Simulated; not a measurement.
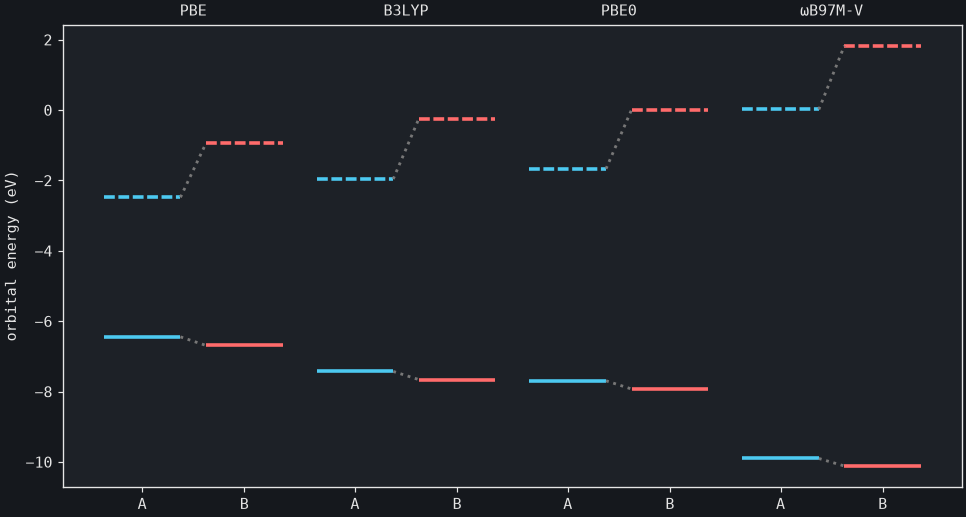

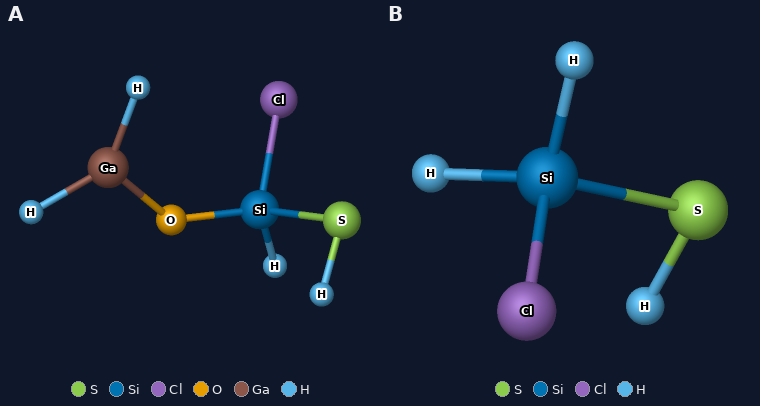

One change: A, GaSiH₄SOCl (SMILES S[Si@H](Cl)[O][GaH2]), becomes B, SiH₃SCl (SMILES S[SiH2]Cl). GaH₂O (bound through O) on Si is replaced by H. HOMO (solid) and LUMO (dashed) computed in def2-TZVPP at PBE0-D4/def2-TZVP geometries, both minima by their frequencies, gas phase. Empty levels above zero depend strongly on the basis.

### What does the change do to HOMO and LUMO?

PBE: the HOMO falls by 0.24 eV, the LUMO rises by 1.54 eV, and the separation goes from 3.96 to 5.75 eV. B3LYP: the HOMO falls by 0.23 eV, the LUMO rises by 1.71 eV, and the separation goes from 5.47 to 7.41 eV. PBE0: the HOMO falls by 0.23 eV, the LUMO rises by 1.68 eV, and the separation goes from 6.02 to 7.94 eV. ωB97M-V: the HOMO falls by 0.21 eV, the LUMO rises by 1.81 eV, and the separation goes from 9.92 to 11.94 eV.

### Do the functionals agree on the effect?

They agree on the direction for both levels; the HOMO shift lies between −0.24 and −0.21 eV and the LUMO shift between 1.54 and 1.81 eV, while the separations themselves differ by up to 6.2 eV between functionals.

Caveats: one conformer of each flexible molecule.
